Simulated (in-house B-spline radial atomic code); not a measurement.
# Bi⁺ in a hard spherical wall

What does confinement do to Bi⁺? The free system is solved first, then the same system inside hard walls. More than one configuration is followed.

Program: in-house B-spline radial atomic code version 1. Level of theory: scalar-relativistic (spin-free one-electron X2C) Hartree-Fock, spin-polarised, average of configuration, Fermi nucleus, basis-set limit. These are calculated values, not measurements, unless marked.

## 1. The atom as given

* element: bismuth (Z = 83)
* charge: +1
* electrons: 82
* configuration: [Xe] 4f14 5d10 6s2 6p2
* Hamiltonian: scalar-relativistic (X2C)
* nucleus: Fermi, rms radius 5.521 fm

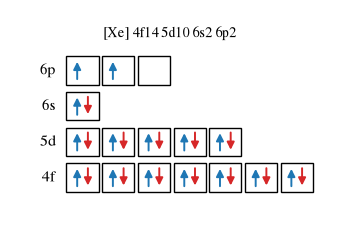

Outer shells as boxes.

Where spins are not typed, each open shell is filled with up spins first.

Settings, as recorded:

```ini
Z = 83
electrons = 82.0
configuration = [Xe] 4f14 5d10 6s2 6p2
hamiltonian = x2c
method = hf
spin_polarised = True
nucleus = fermi
rms_radius = 5.5211
mass_number = 209
atomic_mass = 208.980398599
speed_of_light = 137.035999084
```

From the earlier run of the reference: total energy -21529.144756 hartree. Levels, eight at most:

| orbital | occupation | energy (eV) | <r> (bohr) |
| --- | --- | --- | --- |
| 4f down | 7 | -187.63 | 0.4396 |
| 5p up | 3 | -123.91 | 0.9530 |
| 5p down | 3 | -123.68 | 0.9530 |
| 5d up | 5 | -44.135 | 1.230 |
| 5d down | 5 | -43.843 | 1.215 |
| 6s up | 1 | -27.901 | 2.204 |
| 6s down | 1 | -23.917 | 2.157 |
| 6p up | 2 | -15.614 | 2.797 |

## 2. Wall at 7.23 bohr, configuration [Xe] 4f14 5d10 6s2 6p2

The settings differ from step 1 so:

```diff
@@ -11 +11,2 @@
 speed_of_light = 137.035999084
+wall_radius = 7.23
```

From the run's result record (rounded, not every field):

```text
{
  "status": "converged",
  "scf [iteration, energy, orbital gradient]": [
    [1, -21527.9683902, 0.929],
    [2, -21528.7384427, 0.138],
    [3, -21529.1391239, 0.0201],
    [4, -21529.1419194, 0.00902],
    [5, -21529.1422835, 0.000779],
    [6, -21529.1423071, 0.000503],
    [7, -21529.1423137, 0.000111],
    [8, -21529.1423145, 2.11e-05],
    [9, -21529.1423145, 6.93e-06],
    [10, -21529.1423145, 1.4e-06],
    [11, -21529.1423145, 2.11e-07]
  ],
  "energy [hartree]": {"total": -21529.1423145, "kinetic": 25176.4212254, "nuclear": -54590.2518912, "coulomb": 8281.99112721, "exact_exchange": -397.302775894},
  "orbitals [hartree, bohr; first row names the columns]": [
    ["name", "occ", "eps", "<r>"],
    ["1s up", 1.0, -3345.8109, 0.014913],
    ["1s down", 1.0, -3345.8088, 0.014913],
    ["2s up", 1.0, -607.21461, 0.065527],
    ["2s down", 1.0, -607.21441, 0.065527],
    ["2p up", 3.0, -522.19189, 0.059862],
    ["2p down", 3.0, -522.19035, 0.059862],
    ["3s up", 1.0, -149.51771, 0.1707],
    ["3s down", 1.0, -149.51618, 0.1707],
    ["3p up", 3.0, -124.74169, 0.17257],
    ["3p down", 3.0, -124.73909, 0.17257],
    ["3d up", 5.0, -98.474692, 0.15751],
    ["3d down", 5.0, -98.474113, 0.1575],
    ["4s up", 1.0, -36.019922, 0.37682],
    ["4s down", 1.0, -36.016618, 0.37682],
    ["4p up", 3.0, -27.726796, 0.40042],
    ["4p down", 3.0, -27.722474, 0.40044],
    ["4d up", 5.0, -17.778368, 0.42142],
    ["4d down", 5.0, -17.776847, 0.42138],
    ["5s up", 1.0, -6.9831196, 0.84078],
    ["5s down", 1.0, -6.973766, 0.84138],
    ["5p up", 3.0, -4.5493353, 0.95303],
    ["5p down", 3.0, -4.5409733, 0.95305],
    ["4f up", 7.0, -6.8923494, 0.4396],
    ["4f down", 7.0, -6.8910123, 0.43959],
    ["5d up", 5.0, -1.6179334, 1.2306],
    ["5d down", 5.0, -1.607049, 1.215],
    ["6s up", 1.0, -1.023232, 2.2035],
    ["6s down", 1.0, -0.87527482, 2.1576],
    ["6p up", 2.0, -0.57152026, 2.7668]
  ],
  "sum_r [bohr^k]": {"-1": 685.7018, "1": 46.51943, "2": 60.17604},
  "energy_minus_base [hartree]": 0.00244138378
}
```

It took 0.33 s on 1 thread, shared host.

energy_minus_base is the energy less that of the reference run.

## 3. Wall at 3.68 bohr, configuration [Xe] 4f14 5d10 6s2 6p2

The settings differ from step 2 so:

```diff
@@ -11,2 +11,2 @@
 speed_of_light = 137.035999084
-wall_radius = 7.23
+wall_radius = 3.68
```

From the record:

```text
{
  "status": "converged",
  "scf [iteration, energy, orbital gradient]": [
    [1, -21527.247668, 0.931],
    [2, -21527.9590792, 0.154],
    [3, -21528.5155613, 0.0199],
    [4, -21528.519257, 0.00892],
    [5, -21528.5194571, 0.00111],
    [6, -21528.5194739, 0.000498],
    [7, -21528.5194811, 8.55e-05],
    [8, -21528.5194812, 2.27e-05],
    [9, -21528.5194812, 2.87e-06],
    [10, -21528.5194812, 5.07e-07]
  ],
  "energy [hartree]": {"total": -21528.5194812, "kinetic": 25179.9085834, "nuclear": -54612.0338116, "coulomb": 8301.18879151, "exact_exchange": -397.583044454},
  "orbitals [hartree, bohr; first row names the columns]": [
    ["name", "occ", "eps", "<r>"],
    ["1s up", 1.0, -3345.5555, 0.014913],
    ["1s down", 1.0, -3345.5511, 0.014913],
    ["2s up", 1.0, -606.96666, 0.065527],
    ["2s down", 1.0, -606.96564, 0.065527],
    ["2p up", 3.0, -521.94358, 0.059862],
    ["2p down", 3.0, -521.94028, 0.059862],
    ["3s up", 1.0, -149.27436, 0.1707],
    ["3s down", 1.0, -149.27094, 0.1707],
    ["3p up", 3.0, -124.49828, 0.17257],
    ["3p down", 3.0, -124.49312, 0.17257],
    ["3d up", 5.0, -98.229437, 0.15751],
    ["3d down", 5.0, -98.227963, 0.15751],
    ["4s up", 1.0, -35.781338, 0.37681],
    ["4s down", 1.0, -35.774066, 0.37683],
    ["4p up", 3.0, -27.488012, 0.40043],
    ["4p down", 3.0, -27.479274, 0.40047],
    ["4d up", 5.0, -17.537385, 0.4215],
    ["4d down", 5.0, -17.533759, 0.42143],
    ["5s up", 1.0, -6.7625533, 0.84058],
    ["5s down", 1.0, -6.7418591, 0.84178],
    ["5p up", 3.0, -4.3289255, 0.95564],
    ["5p down", 3.0, -4.3105496, 0.95507],
    ["4f up", 7.0, -6.6516848, 0.43977],
    ["4f down", 7.0, -6.6486962, 0.43972],
    ["5d up", 5.0, -1.4096374, 1.2397],
    ["5d down", 5.0, -1.3880095, 1.2193],
    ["6s up", 1.0, -0.85922409, 1.967],
    ["6s down", 1.0, -0.65798218, 1.949],
    ["6p up", 2.0, -0.2863696, 2.1436]
  ],
  "sum_r [bohr^k]": {"-1": 685.9653, "1": 44.91228, "2": 50.72969},
  "energy_minus_base [hartree]": 0.62527468
}
```

Wall time 0.32 s (1 thread, shared host).

## 4. Wall at 1.72 bohr, configuration [Xe] 4f14 5d10 6s2 6p2

The settings differ from step 3 so:

```diff
@@ -11,2 +11,2 @@
 speed_of_light = 137.035999084
-wall_radius = 3.68
+wall_radius = 1.72
```

From the record:

```text
{
  "status": "converged",
  "scf [iteration, energy, orbital gradient]": [
    [1, -21490.1656613, 0.952],
    [2, -21492.6311219, 0.325],
    [3, -21494.2042729, 0.031],
    [4, -21494.2205046, 0.01],
    [5, -21494.2211919, 0.00258],
    [6, -21494.2212818, 0.00166],
    [7, -21494.2213113, 4.43e-05],
    [8, -21494.2213113, 1.55e-05],
    [9, -21494.2213113, 7.78e-07]
  ],
  "energy [hartree]": {"total": -21494.2213113, "kinetic": 25313.7069896, "nuclear": -54968.4725751, "coulomb": 8563.94985018, "exact_exchange": -403.405575966},
  "orbitals [hartree, bohr; first row names the columns]": [
    ["name", "occ", "eps", "<r>"],
    ["1s up", 1.0, -3341.3985, 0.014913],
    ["1s down", 1.0, -3341.3648, 0.014913],
    ["2s up", 1.0, -603.01731, 0.065536],
    ["2s down", 1.0, -602.99936, 0.065535],
    ["2p up", 3.0, -517.97579, 0.059872],
    ["2p down", 3.0, -517.94158, 0.059875],
    ["3s up", 1.0, -145.60348, 0.17077],
    ["3s down", 1.0, -145.57337, 0.17077],
    ["3p up", 3.0, -120.8217, 0.17266],
    ["3p down", 3.0, -120.77954, 0.17269],
    ["3d up", 5.0, -94.505423, 0.15763],
    ["3d down", 5.0, -94.485137, 0.15763],
    ["4s up", 1.0, -32.400549, 0.37741],
    ["4s down", 1.0, -32.339939, 0.37757],
    ["4p up", 3.0, -24.119625, 0.40198],
    ["4p down", 3.0, -24.051673, 0.40217],
    ["4d up", 5.0, -14.175737, 0.42495],
    ["4d down", 5.0, -14.136571, 0.42475],
    ["5s up", 1.0, -4.2392291, 0.83652],
    ["5s down", 1.0, -4.1292938, 0.84048],
    ["5p up", 3.0, -1.8040963, 0.91571],
    ["5p down", 3.0, -1.7049297, 0.91585],
    ["4f up", 7.0, -3.297486, 0.45162],
    ["4f down", 7.0, -3.2694022, 0.45127],
    ["5d up", 5.0, 1.4695062, 0.9946],
    ["5d down", 5.0, 1.5288657, 0.99287],
    ["6s up", 1.0, 4.9831581, 1.0778],
    ["6s down", 1.0, 5.337226, 1.0728],
    ["6p up", 2.0, 7.077949, 1.052]
  ],
  "sum_r [bohr^k]": {"-1": 690.2851, "1": 38.57384, "2": 30.50854},
  "energy_minus_base [hartree]": 34.9234446
}
```

It took 0.3 s on 1 thread, shared host.

## 5. Wall at 7.23 bohr, configuration [Kr] 4d9 4f14 5s2 5p6 5d10 5f1 6s2 6p2

Settings, as recorded:

```ini
Z = 83
electrons = 82.0
configuration = [Kr] 4d9 4f14 5s2 5p6 5d10 5f1 6s2 6p2
hamiltonian = x2c
method = hf
spin_polarised = True
nucleus = fermi
rms_radius = 5.5211
mass_number = 209
atomic_mass = 208.980398599
speed_of_light = 137.035999084
wall_radius = 7.23
```

From the record:

```text
{
  "status": "converged",
  "scf [iteration, energy, orbital gradient]": [
    [1, -21511.123173, 0.926],
    [2, -21511.8397965, 0.0466],
    [3, -21511.8595146, 0.0199],
    [4, -21511.862123, 0.00921],
    [5, -21511.8630498, 0.00103],
    [6, -21511.863099, 0.000306],
    [7, -21511.8631035, 0.000123],
    [8, -21511.8631041, 3.38e-05],
    [9, -21511.8631042, 7.23e-06],
    [10, -21511.8631042, 1.15e-06],
    [11, -21511.8631042, 1.15e-07]
  ],
  "energy [hartree]": {"total": -21511.8631042, "kinetic": 25160.2722894, "nuclear": -54490.2685032, "coulomb": 8211.80930178, "exact_exchange": -393.676192197},
  "orbitals [hartree, bohr; first row names the columns]": [
    ["name", "occ", "eps", "<r>"],
    ["1s up", 1.0, -3347.0434, 0.014913],
    ["1s down", 1.0, -3347.0386, 0.014913],
    ["2s up", 1.0, -608.47074, 0.065524],
    ["2s down", 1.0, -608.40197, 0.065521],
    ["2p up", 3.0, -523.452, 0.059859],
    ["2p down", 3.0, -523.37772, 0.059855],
    ["3s up", 1.0, -150.63372, 0.17067],
    ["3s down", 1.0, -150.59976, 0.17064],
    ["3p up", 3.0, -125.85971, 0.17253],
    ["3p down", 3.0, -125.81869, 0.17248],
    ["3d up", 5.0, -99.620212, 0.15743],
    ["3d down", 5.0, -99.540936, 0.15762],
    ["4s up", 1.0, -37.025264, 0.3758],
    ["4s down", 1.0, -36.793154, 0.37585],
    ["4p up", 3.0, -28.703073, 0.39889],
    ["4p down", 3.0, -28.42718, 0.39919],
    ["4d up", 5.0, -18.731386, 0.41868],
    ["4d down", 4.0, -18.5912, 0.42147],
    ["4f up", 7.0, -7.8198538, 0.43286],
    ["4f down", 7.0, -7.6599285, 0.43372],
    ["5s up", 1.0, -7.5381768, 0.828],
    ["5s down", 1.0, -7.4931758, 0.83015],
    ["5p up", 3.0, -5.0376166, 0.93332],
    ["5p down", 3.0, -5.0003975, 0.93522],
    ["5d up", 5.0, -1.9942188, 1.1755],
    ["5d down", 5.0, -1.9614564, 1.1639],
    ["5f up", 1.0, -0.028328166, 4.0335],
    ["6s up", 1.0, -1.2159465, 2.071],
    ["6s down", 1.0, -1.0446003, 2.0322],
    ["6p up", 2.0, -0.70486459, 2.5499]
  ],
  "sum_r [bohr^k]": {"-1": 684.5014, "1": 48.66024, "2": 71.93585},
  "energy_minus_base [hartree]": 17.2816517
}
```

Wall time 0.54 s (1 thread, shared host).

## 6. Wall at 3.68 bohr, configuration [Kr] 4d9 4f14 5s2 5p6 5d10 5f1 6s2 6p2

The settings differ from step 5 so:

```diff
@@ -11,2 +11,2 @@
 speed_of_light = 137.035999084
-wall_radius = 7.23
+wall_radius = 3.68
```

From the record:

```text
{
  "status": "converged",
  "scf [iteration, energy, orbital gradient]": [
    [1, -21510.4245591, 0.927],
    [2, -21510.8886949, 0.0529],
    [3, -21510.9501535, 0.0196],
    [4, -21510.9510125, 0.00906],
    [5, -21510.9511362, 0.000581],
    [6, -21510.9511413, 0.00021],
    [7, -21510.9511426, 6.76e-05],
    [8, -21510.9511427, 1.78e-05],
    [9, -21510.9511427, 4.02e-06],
    [10, -21510.9511427, 4.3e-07]
  ],
  "energy [hartree]": {"total": -21510.9511427, "kinetic": 25163.6126766, "nuclear": -54522.8885153, "coulomb": 8242.34536863, "exact_exchange": -394.02067264},
  "orbitals [hartree, bohr; first row names the columns]": [
    ["name", "occ", "eps", "<r>"],
    ["1s up", 1.0, -3346.6543, 0.014913],
    ["1s down", 1.0, -3346.648, 0.014913],
    ["2s up", 1.0, -608.08416, 0.065524],
    ["2s down", 1.0, -608.01526, 0.065521],
    ["2p up", 3.0, -523.06549, 0.059859],
    ["2p down", 3.0, -522.99047, 0.059855],
    ["3s up", 1.0, -150.24698, 0.17067],
    ["3s down", 1.0, -150.21031, 0.17064],
    ["3p up", 3.0, -125.47328, 0.17252],
    ["3p down", 3.0, -125.42889, 0.17248],
    ["3d up", 5.0, -99.232873, 0.15744],
    ["3d down", 5.0, -99.15148, 0.15762],
    ["4s up", 1.0, -36.64183, 0.37581],
    ["4s down", 1.0, -36.406198, 0.37586],
    ["4p up", 3.0, -28.31982, 0.3989],
    ["4p down", 3.0, -28.040232, 0.39922],
    ["4d up", 5.0, -18.346488, 0.41874],
    ["4d down", 4.0, -18.204359, 0.42149],
    ["4f up", 7.0, -7.4368919, 0.43293],
    ["4f down", 7.0, -7.2732303, 0.43381],
    ["5s up", 1.0, -7.1672769, 0.82856],
    ["5s down", 1.0, -7.1106978, 0.8305],
    ["5p up", 3.0, -4.671249, 0.93699],
    ["5p down", 3.0, -4.6190629, 0.93699],
    ["5d up", 5.0, -1.6549547, 1.1938],
    ["5d down", 5.0, -1.592404, 1.173],
    ["5f up", 1.0, 0.45693912, 2.0231],
    ["6s up", 1.0, -0.9516968, 1.9311],
    ["6s down", 1.0, -0.71649473, 1.9157],
    ["6p up", 2.0, -0.36269136, 2.1149]
  ],
  "sum_r [bohr^k]": {"-1": 684.895, "1": 45.67886, "2": 52.7775},
  "energy_minus_base [hartree]": 18.1936131
}
```

Run time: 0.33 s. Hardware: 1 thread, shared host.

## 7. Wall at 1.72 bohr, configuration [Kr] 4d9 4f14 5s2 5p6 5d10 5f1 6s2 6p2

The settings differ from step 6 so:

```diff
@@ -11,2 +11,2 @@
 speed_of_light = 137.035999084
-wall_radius = 3.68
+wall_radius = 1.72
```

From the record:

```text
{
  "status": "converged",
  "scf [iteration, energy, orbital gradient]": [
    [1, -21472.8076684, 0.948],
    [2, -21474.8193906, 0.24],
    [3, -21475.6570707, 0.0295],
    [4, -21475.6702982, 0.00986],
    [5, -21475.6709836, 0.00256],
    [6, -21475.6710695, 0.00146],
    [7, -21475.6710925, 4.83e-05],
    [8, -21475.6710926, 1.17e-05],
    [9, -21475.6710926, 5.07e-07]
  ],
  "energy [hartree]": {"total": -21475.6710925, "kinetic": 25299.2351126, "nuclear": -54892.1954228, "coulomb": 8517.26605579, "exact_exchange": -399.976838192},
  "orbitals [hartree, bohr; first row names the columns]": [
    ["name", "occ", "eps", "<r>"],
    ["1s up", 1.0, -3342.3359, 0.014913],
    ["1s down", 1.0, -3342.3007, 0.014913],
    ["2s up", 1.0, -603.95377, 0.065532],
    ["2s down", 1.0, -603.86888, 0.065528],
    ["2p up", 3.0, -518.91846, 0.059868],
    ["2p down", 3.0, -518.81377, 0.059866],
    ["3s up", 1.0, -146.3797, 0.17074],
    ["3s down", 1.0, -146.30475, 0.1707],
    ["3p up", 3.0, -121.60249, 0.17263],
    ["3p down", 3.0, -121.50798, 0.17259],
    ["3d up", 5.0, -95.31748, 0.15757],
    ["3d down", 5.0, -95.203358, 0.15773],
    ["4s up", 1.0, -33.083072, 0.37652],
    ["4s down", 1.0, -32.787262, 0.37674],
    ["4p up", 3.0, -24.776942, 0.40055],
    ["4p down", 3.0, -24.432331, 0.40106],
    ["4d up", 5.0, -14.812613, 0.42227],
    ["4d down", 4.0, -14.625631, 0.42598],
    ["4f up", 7.0, -3.9156958, 0.44414],
    ["4f down", 7.0, -3.7076762, 0.445],
    ["5s up", 1.0, -4.5066619, 0.82923],
    ["5s down", 1.0, -4.3259921, 0.83303],
    ["5p up", 3.0, -2.0372867, 0.90816],
    ["5p down", 3.0, -1.8597997, 0.90824],
    ["5d up", 5.0, 1.2561378, 0.98771],
    ["5d down", 5.0, 1.4156468, 0.98304],
    ["5f up", 1.0, 4.6734477, 1.0432],
    ["6s up", 1.0, 4.8107431, 1.0788],
    ["6s down", 1.0, 5.2128652, 1.0748],
    ["6p up", 2.0, 6.8946599, 1.0536]
  ],
  "sum_r [bohr^k]": {"-1": 689.3688, "1": 38.94028, "2": 31.10826},
  "energy_minus_base [hartree]": 53.4736633
}
```

It took 0.27 s on 1 thread, shared host.

## 8. Wall at 7.23 bohr, configuration [Xe] 4f14 5d9 6s2 6p2 6f1

Settings, as recorded:

```ini
Z = 83
electrons = 82.0
configuration = [Xe] 4f14 5d9 6s2 6p2 6f1
hamiltonian = x2c
method = hf
spin_polarised = True
nucleus = fermi
rms_radius = 5.5211
mass_number = 209
atomic_mass = 208.980398599
speed_of_light = 137.035999084
wall_radius = 7.23
```

From the record:

```text
{
  "status": "converged",
  "scf [iteration, energy, orbital gradient]": [
    [1, -21526.2586998, 0.929],
    [2, -21527.1103249, 0.12],
    [3, -21527.333556, 0.0204],
    [4, -21527.3358423, 0.00915],
    [5, -21527.3363103, 0.00098],
    [6, -21527.3363427, 0.000487],
    [7, -21527.3363478, 0.000138],
    [8, -21527.3363487, 4.17e-05],
    [9, -21527.3363487, 7.72e-06],
    [10, -21527.3363487, 9.34e-07],
    [11, -21527.3363487, 1.58e-07]
  ],
  "energy [hartree]": {"total": -21527.3363488, "kinetic": 25175.7956188, "nuclear": -54565.4488002, "coulomb": 8258.65508122, "exact_exchange": -396.338248584},
  "orbitals [hartree, bohr; first row names the columns]": [
    ["name", "occ", "eps", "<r>"],
    ["1s up", 1.0, -3346.1158, 0.014913],
    ["1s down", 1.0, -3346.1132, 0.014913],
    ["2s up", 1.0, -607.52787, 0.065527],
    ["2s down", 1.0, -607.51884, 0.065526],
    ["2p up", 3.0, -522.50512, 0.059862],
    ["2p down", 3.0, -522.49415, 0.059862],
    ["3s up", 1.0, -149.82189, 0.1707],
    ["3s down", 1.0, -149.81594, 0.1707],
    ["3p up", 3.0, -125.04598, 0.17257],
    ["3p down", 3.0, -125.03823, 0.17256],
    ["3d up", 5.0, -98.781165, 0.1575],
    ["3d down", 5.0, -98.771205, 0.15751],
    ["4s up", 1.0, -36.323214, 0.37678],
    ["4s down", 1.0, -36.307392, 0.37682],
    ["4p up", 3.0, -28.028989, 0.40038],
    ["4p down", 3.0, -28.012158, 0.40043],
    ["4d up", 5.0, -18.080356, 0.42135],
    ["4d down", 5.0, -18.061295, 0.4217],
    ["5s up", 1.0, -7.2866569, 0.83859],
    ["5s down", 1.0, -7.1994903, 0.83707],
    ["5p up", 3.0, -4.8426622, 0.94827],
    ["5p down", 3.0, -4.7269327, 0.9458],
    ["4f up", 7.0, -7.1925188, 0.43946],
    ["4f down", 7.0, -7.1793451, 0.43895],
    ["5d up", 5.0, -1.8798137, 1.2062],
    ["5d down", 4.0, -1.8039027, 1.1925],
    ["6s up", 1.0, -1.1768985, 2.1016],
    ["6s down", 1.0, -0.98192999, 2.0894],
    ["6p up", 2.0, -0.67696955, 2.5869],
    ["6f up", 1.0, 0.29402363, 3.7144]
  ],
  "sum_r [bohr^k]": {"-1": 685.404, "1": 48.22985, "2": 71.83542},
  "energy_minus_base [hartree]": 1.8084071
}
```

Wall time 0.53 s (1 thread, shared host).

(Part 1 of 2 ends here.)
